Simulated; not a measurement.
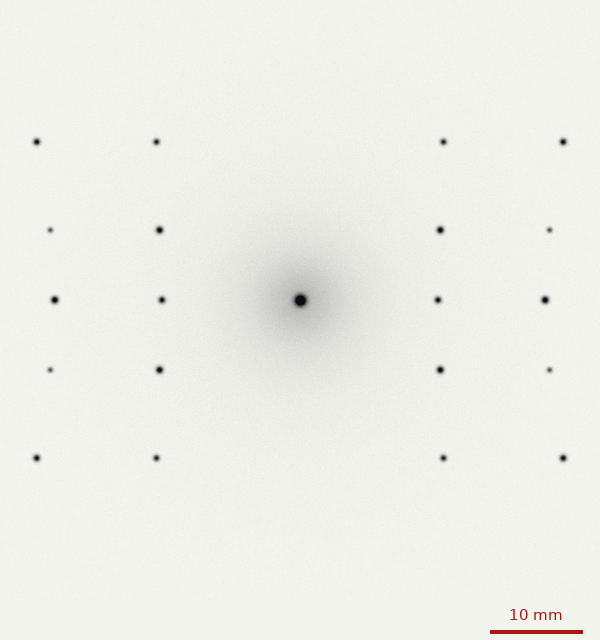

Simulated X-ray rotation photograph: Cu Kα radiation (λ = 1.5418 Å), cylindrical film of radius 28.65 mm unrolled, rotation axis vertical and normal to the beam, kinematic intensities without Lorentz or polarisation factors, the film spanning ±63° about the beam; spots down to d = 1.48 Å.

Question: Measure the layer lines and find the identity period along the axis.

Answer: The first layer line lies 7.7 mm from the equator, so tan ν = 0.268, sin ν = 0.259 and the period is λ/sin ν = 5.95 Å. Further lines follow at 17.3 mm.

The crystal is ZnHgO2, space group P3m1 (No. 156), a = 3.40 Å, c = 5.95 Å (hexagonal axes). Structure: coordinates from a relaxation with DFT PBE, scalar-relativistic, plane waves, PAW; the starting structure was generated, so it need not be a known form of this composition.

Question: About which axis was it rotated?

Answer: About [001], whose length in the conventional cell is 5.953 Å. The period alone comes close to that of [210] as well.

The PBE cell relaxation behind this (4 atoms in its input) took 43 s (wall time) on one thread (processor not recorded). The program was a development build.
